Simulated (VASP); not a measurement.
# Band structure of 1T-PtSe₂ monolayer

1T-PtSe₂ monolayer; a = 3.703 Å in the plane. The bands below were computed with PBE and spin–orbit coupling in VASP (a plane-wave cutoff of 350 eV and 9 × 9 × 1 k-points). Dots are the computed points. Zero is the top of the valence band.

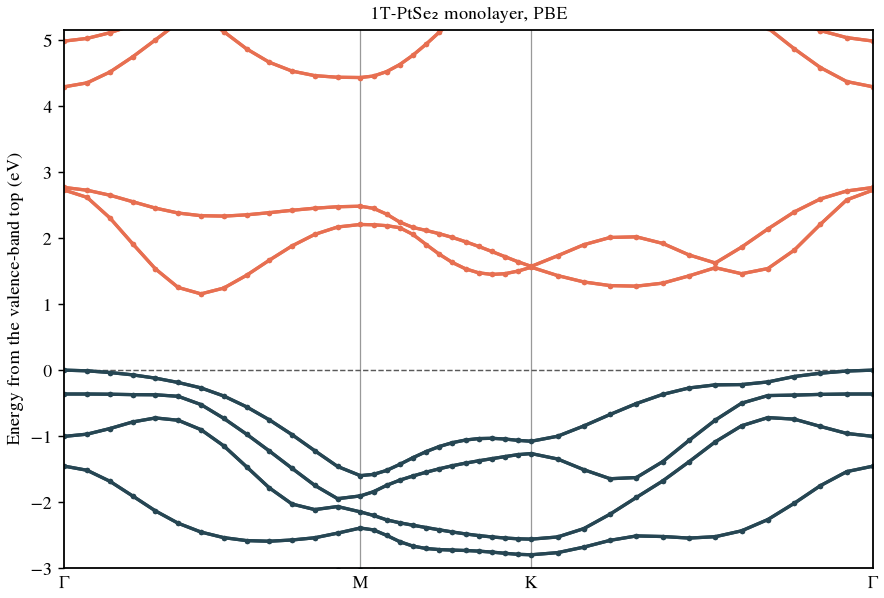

On the lines shown, the highest filled state is at Γ, the lowest empty one between Γ and M (about 46 % of the way from Γ). That makes an indirect gap of 1.15 eV. Vertical transitions start at 1.42 eV, between Γ and M (about 46 % of the way from Γ). The top valence bands (4 of them) reach down to −2.8 eV. Gaps from PBE tend to fall short of measured ones, often by a third or more.

| point | highest filled (eV) | lowest empty (eV) | difference (eV) |
| --- | --- | --- | --- |
| Γ | 0.00 | 2.73 | 2.73 |
| M | −1.60 | 2.21 | 3.80 |
| K | −1.08 | 1.56 | 2.64 |

Run time: 54 s on 4 MPI ranks of Intel Xeon 6975P-C (Granite Rapids), shared host (VASP, SCF and bands, PBE+D3(BJ), spin-orbit, PtSe2, 3 atoms, k-mesh 9×9×1, cutoff 350 eV).
